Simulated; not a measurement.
**Run report: C₂H₁₀FNO₂Si₂, molecular dynamics (part 1 of 3)**

System: C₂H₁₀FNO₂Si₂.
Method: RKS PBE/6-31G.

It belongs to a series of runs on one base structure; here: dynamics from the start. Figures and captions count atoms from 1; the log counts them from 0 in places.

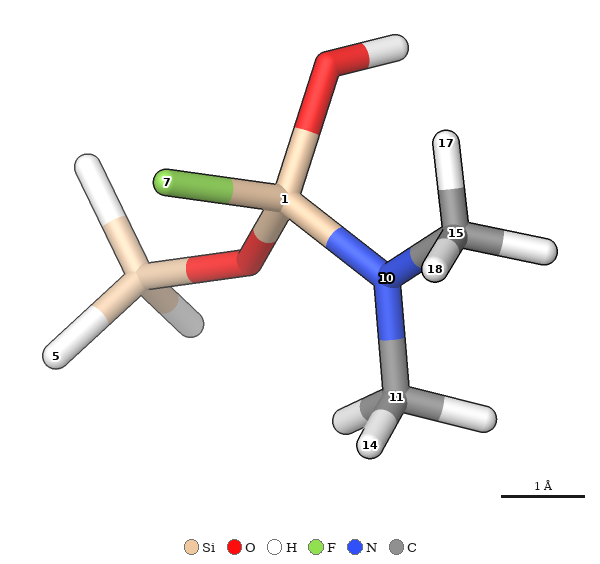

Fig. 1: The starting structure (stick view, seen at a tilt; atoms are numbered from 1 in the order of the input).

### Results in brief

```tsv
quantity	value
outcome	finished
mean temperature over the second half	513 K
trajectory	166 steps, 41.5 fs
ensemble	nvt_langevin
temperature in the input	700.0 K
time step	0.25 fs
potential energy (last step)	−26271.2324 eV
mean-field energy (last step)	−26271.2324 eV
largest force (length of the vector) (last step)	2.592 eV/Å
hardware	2 threads of Arm Neoverse V2, 24 GiB of memory available, shared host
wall time	11 min (CPU time 21 min)
peak memory	0.18 GiB
```

So short a trajectory is not equilibrated. The logged temperature at the start can lie below the typed one, since it is counted over all degrees of freedom.

### The input
```yaml
crystal:
  periodic: [false, false, false]
  atoms:
    - { symbol: Si, position_ang: [-0.521201, -0.292179, 0.127048] }
    - { symbol: O, position_ang: [-1.362894, -0.344876, 1.592044] }
    - { symbol: Si, position_ang: [-1.280948, 0.154851, 3.252179] }
    - { symbol: H, position_ang: [-2.682818, 0.042243, 3.803326] }
    - { symbol: H, position_ang: [-0.348777, -0.755103, 4.023418] }
    - { symbol: H, position_ang: [-0.798636, 1.586618, 3.362316] }
    - { symbol: F, position_ang: [1.131295, -0.222764, 0.537176] }
    - { symbol: O, position_ang: [-0.690433, 1.153626, -0.790264] }
    - { symbol: H, position_ang: [-1.572119, 1.402747, -1.140731] }
    - { symbol: "N", position_ang: [-1.017316, -1.67081, -0.816] }
    - { symbol: C, position_ang: [-1.519577, -2.904943, -0.201974] }
    - { symbol: H, position_ang: [-1.75182, -2.720768, 0.857659] }
    - { symbol: H, position_ang: [-2.448523, -3.231566, -0.709312] }
    - { symbol: H, position_ang: [-0.78111, -3.729851, -0.272059] }
    - { symbol: C, position_ang: [-0.751087, -1.741199, -2.258994] }
    - { symbol: H, position_ang: [-1.668947, -2.038455, -2.803799] }
    - { symbol: H, position_ang: [-0.431889, -0.753734, -2.628936] }
    - { symbol: H, position_ang: [0.0426, -2.478836, -2.495195] }
basis:
  gaussian: { orbitals: "6-31G" }
hamiltonian:
  xc: pbe
md:
  timestep: 0.25
  n_steps: 166
  ensemble: nvt_langevin
  temperature: 700.0
  initial_velocities: maxwell_boltzmann
  seed: 972974
  friction: 0.02
```

Launch command:
```bash
dft run input.yaml --threads 2 --pin off --max-ram 3072MiB --backend cpu --events-out ev --progress --plain --runs-dir out
```

### Output
```
Engine: dft, aarch64-unknown-linux-gnu
Functional definition: PBE
  parameter kappa = 0.804
  parameter beta = 0.06672455060314922
  exchange = pbe_x(kappa = kappa, mu = beta*pi^2/3)
  correlation = pbe_c(beta = beta)
1334 factors; integrals over basis functions are off by at most 1.7e-4 eV
mean field evaluation 1: about -26253.6848 eV, gradient 9.6e1 eV
mean field evaluation 2: about -26194.8801 eV, gradient 1.9e2 eV
mean field evaluation 4: about -26271.5795 eV, gradient 1.7e1 eV
mean field evaluation 8: about -26272.0544 eV, gradient 5.5e-1 eV
mean field evaluation 16: about -26272.0549 eV, gradient 9.1e-5 eV
mean field -26272.05493938 eV, -965.4802111838 hartree, gradient 4.7e-5 eV, S^2 0.000000; 0 other end points of the search recorded, 0 dependent functions left out
the calculation of the forces begins
reference -26272.05498334 eV, -965.4802127994 hartree; 41, 41 occupied and 59, 59 virtual orbitals, 1334 factors
md step     0: t =     0.00 fs  T =   661.1 K  F+E_penalty+E_count = -26272.05493938 eV  E_kin = 1.538194 eV  (28 SCF iters)
these checks for a lower state are left out or cut short: starts, cluster_reference, orbital_swaps, neighbouring_geometries, increment
1334 factors; integrals over basis functions are off by at most 1.7e-4 eV
mean field -26272.05120130 eV, -965.4800738120 hartree, gradient 1.3e-5 eV, S^2 0.000000; 0 other end points of the search recorded, 0 dependent functions left out
the calculation of the forces begins
reference -26272.05124527 eV, -965.4800754279 hartree; 41, 41 occupied and 59, 59 virtual orbitals, 1334 factors
md step     1: t =     0.25 fs  T =   683.7 K  F+E_penalty+E_count = -26272.05120130 eV  E_kin = 1.590681 eV  (24 SCF iters)
[... from here on the SCF iterations and repeated set-up lines of each step are left out, up to the last step ...]
md step     2: t =     0.50 fs  T =   682.4 K  F+E_penalty+E_count = -26272.04008568 eV  E_kin = 1.587746 eV  (24 SCF iters)
md step     3: t =     0.75 fs  T =   710.1 K  F+E_penalty+E_count = -26272.02165869 eV  E_kin = 1.652151 eV  (24 SCF iters)
md step     4: t =     1.00 fs  T =   702.1 K  F+E_penalty+E_count = -26271.99592691 eV  E_kin = 1.633466 eV  (24 SCF iters)
md step     5: t =     1.25 fs  T =   701.1 K  F+E_penalty+E_count = -26271.96453194 eV  E_kin = 1.631148 eV  (24 SCF iters)
md step     6: t =     1.50 fs  T =   697.1 K  F+E_penalty+E_count = -26271.92815530 eV  E_kin = 1.621950 eV  (24 SCF iters)
md step     7: t =     1.75 fs  T =   703.7 K  F+E_penalty+E_count = -26271.88676852 eV  E_kin = 1.637272 eV  (24 SCF iters)
md step     8: t =     2.00 fs  T =   699.9 K  F+E_penalty+E_count = -26271.84076063 eV  E_kin = 1.628332 eV  (24 SCF iters)
md step     9: t =     2.25 fs  T =   667.9 K  F+E_penalty+E_count = -26271.79100499 eV  E_kin = 1.553876 eV  (24 SCF iters)
md step    10: t =     2.50 fs  T =   636.3 K  F+E_penalty+E_count = -26271.73946236 eV  E_kin = 1.480541 eV  (24 SCF iters)
md step    11: t =     2.75 fs  T =   634.2 K  F+E_penalty+E_count = -26271.68622160 eV  E_kin = 1.475630 eV  (24 SCF iters)
md step    12: t =     3.00 fs  T =   597.1 K  F+E_penalty+E_count = -26271.63140396 eV  E_kin = 1.389294 eV  (24 SCF iters)
md step    13: t =     3.25 fs  T =   568.9 K  F+E_penalty+E_count = -26271.57704905 eV  E_kin = 1.323753 eV  (24 SCF iters)
md step    14: t =     3.50 fs  T =   539.8 K  F+E_penalty+E_count = -26271.52304914 eV  E_kin = 1.255877 eV  (24 SCF iters)
md step    15: t =     3.75 fs  T =   496.8 K  F+E_penalty+E_count = -26271.47133963 eV  E_kin = 1.155903 eV  (24 SCF iters)
md step    16: t =     4.00 fs  T =   501.7 K  F+E_penalty+E_count = -26271.42425335 eV  E_kin = 1.167243 eV  (24 SCF iters)
md step    17: t =     4.25 fs  T =   469.5 K  F+E_penalty+E_count = -26271.38067527 eV  E_kin = 1.092436 eV  (23 SCF iters)
md step    18: t =     4.50 fs  T =   448.7 K  F+E_penalty+E_count = -26271.33963305 eV  E_kin = 1.043921 eV  (24 SCF iters)
md step    19: t =     4.75 fs  T =   410.6 K  F+E_penalty+E_count = -26271.30125377 eV  E_kin = 0.955341 eV  (23 SCF iters)
md step    20: t =     5.00 fs  T =   398.9 K  F+E_penalty+E_count = -26271.26506761 eV  E_kin = 0.928070 eV  (23 SCF iters)
md step    21: t =     5.25 fs  T =   374.0 K  F+E_penalty+E_count = -26271.23007153 eV  E_kin = 0.870102 eV  (23 SCF iters)
md step    22: t =     5.50 fs  T =   354.1 K  F+E_penalty+E_count = -26271.19679295 eV  E_kin = 0.823806 eV  (23 SCF iters)
md step    23: t =     5.75 fs  T =   348.4 K  F+E_penalty+E_count = -26271.16482837 eV  E_kin = 0.810606 eV  (30 SCF iters)
md step    24: t =     6.00 fs  T =   317.1 K  F+E_penalty+E_count = -26271.13533009 eV  E_kin = 0.737688 eV  (23 SCF iters)
md step    25: t =     6.25 fs  T =   309.9 K  F+E_penalty+E_count = -26271.10838033 eV  E_kin = 0.721125 eV  (24 SCF iters)
md step    26: t =     6.50 fs  T =   318.9 K  F+E_penalty+E_count = -26271.08265490 eV  E_kin = 0.741927 eV  (24 SCF iters)
md step    27: t =     6.75 fs  T =   312.8 K  F+E_penalty+E_count = -26271.05803068 eV  E_kin = 0.727752 eV  (24 SCF iters)
md step    28: t =     7.00 fs  T =   282.0 K  F+E_penalty+E_count = -26271.03577095 eV  E_kin = 0.656039 eV  (24 SCF iters)
md step    29: t =     7.25 fs  T =   289.1 K  F+E_penalty+E_count = -26271.01602799 eV  E_kin = 0.672656 eV  (23 SCF iters)
md step    30: t =     7.50 fs  T =   308.3 K  F+E_penalty+E_count = -26270.99762111 eV  E_kin = 0.717307 eV  (24 SCF iters)
md step    31: t =     7.75 fs  T =   307.5 K  F+E_penalty+E_count = -26270.98225928 eV  E_kin = 0.715449 eV  (24 SCF iters)
md step    32: t =     8.00 fs  T =   290.4 K  F+E_penalty+E_count = -26270.97165868 eV  E_kin = 0.675682 eV  (24 SCF iters)
md step    33: t =     8.25 fs  T =   291.1 K  F+E_penalty+E_count = -26270.96597912 eV  E_kin = 0.677358 eV  (24 SCF iters)
md step    34: t =     8.50 fs  T =   297.8 K  F+E_penalty+E_count = -26270.96477941 eV  E_kin = 0.692777 eV  (24 SCF iters)
md step    35: t =     8.75 fs  T =   301.0 K  F+E_penalty+E_count = -26270.96715704 eV  E_kin = 0.700371 eV  (24 SCF iters)
md step    36: t =     9.00 fs  T =   316.2 K  F+E_penalty+E_count = -26270.97286846 eV  E_kin = 0.735722 eV  (24 SCF iters)
md step    37: t =     9.25 fs  T =   309.8 K  F+E_penalty+E_count = -26270.98240915 eV  E_kin = 0.720806 eV  (24 SCF iters)
md step    38: t =     9.50 fs  T =   319.0 K  F+E_penalty+E_count = -26270.99589602 eV  E_kin = 0.742112 eV  (24 SCF iters)
md step    39: t =     9.75 fs  T =   312.1 K  F+E_penalty+E_count = -26271.01187235 eV  E_kin = 0.726174 eV  (24 SCF iters)
md step    40: t =    10.00 fs  T =   326.4 K  F+E_penalty+E_count = -26271.03269984 eV  E_kin = 0.759379 eV  (24 SCF iters)
md step    41: t =    10.25 fs  T =   323.9 K  F+E_penalty+E_count = -26271.05849337 eV  E_kin = 0.753682 eV  (25 SCF iters)
md step    42: t =    10.50 fs  T =   360.0 K  F+E_penalty+E_count = -26271.08909660 eV  E_kin = 0.837531 eV  (24 SCF iters)
md step    43: t =    10.75 fs  T =   365.9 K  F+E_penalty+E_count = -26271.12528379 eV  E_kin = 0.851425 eV  (24 SCF iters)
md step    44: t =    11.00 fs  T =   383.6 K  F+E_penalty+E_count = -26271.16412923 eV  E_kin = 0.892499 eV  (24 SCF iters)
md step    45: t =    11.25 fs  T =   437.4 K  F+E_penalty+E_count = -26271.20375374 eV  E_kin = 1.017615 eV  (24 SCF iters)
md step    46: t =    11.50 fs  T =   456.6 K  F+E_penalty+E_count = -26271.24149311 eV  E_kin = 1.062280 eV  (24 SCF iters)
md step    47: t =    11.75 fs  T =   448.1 K  F+E_penalty+E_count = -26271.27492760 eV  E_kin = 1.042593 eV  (24 SCF iters)
md step    48: t =    12.00 fs  T =   461.5 K  F+E_penalty+E_count = -26271.30378433 eV  E_kin = 1.073657 eV  (24 SCF iters)
md step    49: t =    12.25 fs  T =   476.5 K  F+E_penalty+E_count = -26271.32726906 eV  E_kin = 1.108625 eV  (30 SCF iters)
md step    50: t =    12.50 fs  T =   475.0 K  F+E_penalty+E_count = -26271.34637646 eV  E_kin = 1.105183 eV  (25 SCF iters)
md step    51: t =    12.75 fs  T =   474.5 K  F+E_penalty+E_count = -26271.36382033 eV  E_kin = 1.103896 eV  (24 SCF iters)
md step    52: t =    13.00 fs  T =   485.6 K  F+E_penalty+E_count = -26271.38027393 eV  E_kin = 1.129877 eV  (23 SCF iters)
md step    53: t =    13.25 fs  T =   491.5 K  F+E_penalty+E_count = -26271.39519559 eV  E_kin = 1.143474 eV  (24 SCF iters)
md step    54: t =    13.50 fs  T =   499.0 K  F+E_penalty+E_count = -26271.40926264 eV  E_kin = 1.161057 eV  (23 SCF iters)
md step    55: t =    13.75 fs  T =   545.6 K  F+E_penalty+E_count = -26271.42281716 eV  E_kin = 1.269511 eV  (24 SCF iters)
md step    56: t =    14.00 fs  T =   547.6 K  F+E_penalty+E_count = -26271.43515946 eV  E_kin = 1.274099 eV  (23 SCF iters)
md step    57: t =    14.25 fs  T =   554.8 K  F+E_penalty+E_count = -26271.44888048 eV  E_kin = 1.290825 eV  (24 SCF iters)
md step    58: t =    14.50 fs  T =   565.2 K  F+E_penalty+E_count = -26271.46338793 eV  E_kin = 1.314932 eV  (24 SCF iters)
md step    59: t =    14.75 fs  T =   612.2 K  F+E_penalty+E_count = -26271.47759469 eV  E_kin = 1.424301 eV  (24 SCF iters)
md step    60: t =    15.00 fs  T =   612.3 K  F+E_penalty+E_count = -26271.49088904 eV  E_kin = 1.424576 eV  (24 SCF iters)
md step    61: t =    15.25 fs  T =   604.4 K  F+E_penalty+E_count = -26271.50247622 eV  E_kin = 1.406165 eV  (24 SCF iters)
md step    62: t =    15.50 fs  T =   601.1 K  F+E_penalty+E_count = -26271.51460626 eV  E_kin = 1.398527 eV  (24 SCF iters)
md step    63: t =    15.75 fs  T =   639.7 K  F+E_penalty+E_count = -26271.52902757 eV  E_kin = 1.488411 eV  (24 SCF iters)
md step    64: t =    16.00 fs  T =   653.9 K  F+E_penalty+E_count = -26271.54384196 eV  E_kin = 1.521448 eV  (24 SCF iters)
md step    65: t =    16.25 fs  T =   651.7 K  F+E_penalty+E_count = -26271.55487830 eV  E_kin = 1.516351 eV  (24 SCF iters)
md step    66: t =    16.50 fs  T =   662.9 K  F+E_penalty+E_count = -26271.55980468 eV  E_kin = 1.542249 eV  (31 SCF iters)
md step    67: t =    16.75 fs  T =   647.8 K  F+E_penalty+E_count = -26271.55820914 eV  E_kin = 1.507143 eV  (31 SCF iters)
md step    68: t =    17.00 fs  T =   633.0 K  F+E_penalty+E_count = -26271.55059514 eV  E_kin = 1.472864 eV  (31 SCF iters)
md step    69: t =    17.25 fs  T =   616.3 K  F+E_penalty+E_count = -26271.53544779 eV  E_kin = 1.433860 eV  (31 SCF iters)
md step    70: t =    17.50 fs  T =   589.5 K  F+E_penalty+E_count = -26271.51254215 eV  E_kin = 1.371544 eV  (31 SCF iters)
md step    71: t =    17.75 fs  T =   573.1 K  F+E_penalty+E_count = -26271.48323669 eV  E_kin = 1.333404 eV  (31 SCF iters)
md step    72: t =    18.00 fs  T =   550.8 K  F+E_penalty+E_count = -26271.44816728 eV  E_kin = 1.281529 eV  (31 SCF iters)
md step    73: t =    18.25 fs  T =   530.1 K  F+E_penalty+E_count = -26271.40909869 eV  E_kin = 1.233317 eV  (30 SCF iters)
md step    74: t =    18.50 fs  T =   499.9 K  F+E_penalty+E_count = -26271.36859917 eV  E_kin = 1.163042 eV  (24 SCF iters)
md step    75: t =    18.75 fs  T =   506.9 K  F+E_penalty+E_count = -26271.32977788 eV  E_kin = 1.179508 eV  (24 SCF iters)
md step    76: t =    19.00 fs  T =   519.7 K  F+E_penalty+E_count = -26271.29452048 eV  E_kin = 1.209222 eV  (24 SCF iters)
md step    77: t =    19.25 fs  T =   517.4 K  F+E_penalty+E_count = -26271.26376886 eV  E_kin = 1.203919 eV  (24 SCF iters)
md step    78: t =    19.50 fs  T =   494.3 K  F+E_penalty+E_count = -26271.23802613 eV  E_kin = 1.150178 eV  (24 SCF iters)
md step    79: t =    19.75 fs  T =   502.7 K  F+E_penalty+E_count = -26271.21636045 eV  E_kin = 1.169551 eV  (24 SCF iters)
md step    80: t =    20.00 fs  T =   531.3 K  F+E_penalty+E_count = -26271.19735851 eV  E_kin = 1.236199 eV  (24 SCF iters)
md step    81: t =    20.25 fs  T =   518.0 K  F+E_penalty+E_count = -26271.18046167 eV  E_kin = 1.205171 eV  (24 SCF iters)
md step    82: t =    20.50 fs  T =   506.2 K  F+E_penalty+E_count = -26271.16637850 eV  E_kin = 1.177712 eV  (24 SCF iters)
md step    83: t =    20.75 fs  T =   484.3 K  F+E_penalty+E_count = -26271.15494705 eV  E_kin = 1.126912 eV  (24 SCF iters)
md step    84: t =    21.00 fs  T =   506.1 K  F+E_penalty+E_count = -26271.14526925 eV  E_kin = 1.177639 eV  (24 SCF iters)
md step    85: t =    21.25 fs  T =   492.9 K  F+E_penalty+E_count = -26271.13708777 eV  E_kin = 1.146910 eV  (24 SCF iters)
md step    86: t =    21.50 fs  T =   490.0 K  F+E_penalty+E_count = -26271.13003812 eV  E_kin = 1.140082 eV  (24 SCF iters)
md step    87: t =    21.75 fs  T =   514.8 K  F+E_penalty+E_count = -26271.12278666 eV  E_kin = 1.197702 eV  (24 SCF iters)
md step    88: t =    22.00 fs  T =   522.8 K  F+E_penalty+E_count = -26271.11586766 eV  E_kin = 1.216360 eV  (23 SCF iters)
md step    89: t =    22.25 fs  T =   501.2 K  F+E_penalty+E_count = -26271.11004458 eV  E_kin = 1.166203 eV  (24 SCF iters)
md step    90: t =    22.50 fs  T =   479.4 K  F+E_penalty+E_count = -26271.10489389 eV  E_kin = 1.115304 eV  (24 SCF iters)
md step    91: t =    22.75 fs  T =   491.5 K  F+E_penalty+E_count = -26271.09988451 eV  E_kin = 1.143606 eV  (24 SCF iters)
md step    92: t =    23.00 fs  T =   497.2 K  F+E_penalty+E_count = -26271.09472417 eV  E_kin = 1.156831 eV  (24 SCF iters)
md step    93: t =    23.25 fs  T =   547.1 K  F+E_penalty+E_count = -26271.09010779 eV  E_kin = 1.273023 eV  (24 SCF iters)
md step    94: t =    23.50 fs  T =   513.5 K  F+E_penalty+E_count = -26271.08861373 eV  E_kin = 1.194823 eV  (24 SCF iters)
md step    95: t =    23.75 fs  T =   492.3 K  F+E_penalty+E_count = -26271.08890727 eV  E_kin = 1.145439 eV  (24 SCF iters)
md step    96: t =    24.00 fs  T =   487.3 K  F+E_penalty+E_count = -26271.08856506 eV  E_kin = 1.133717 eV  (24 SCF iters)
md step    97: t =    24.25 fs  T =   500.1 K  F+E_penalty+E_count = -26271.08686840 eV  E_kin = 1.163659 eV  (24 SCF iters)
md step    98: t =    24.50 fs  T =   496.2 K  F+E_penalty+E_count = -26271.08338379 eV  E_kin = 1.154526 eV  (24 SCF iters)
```
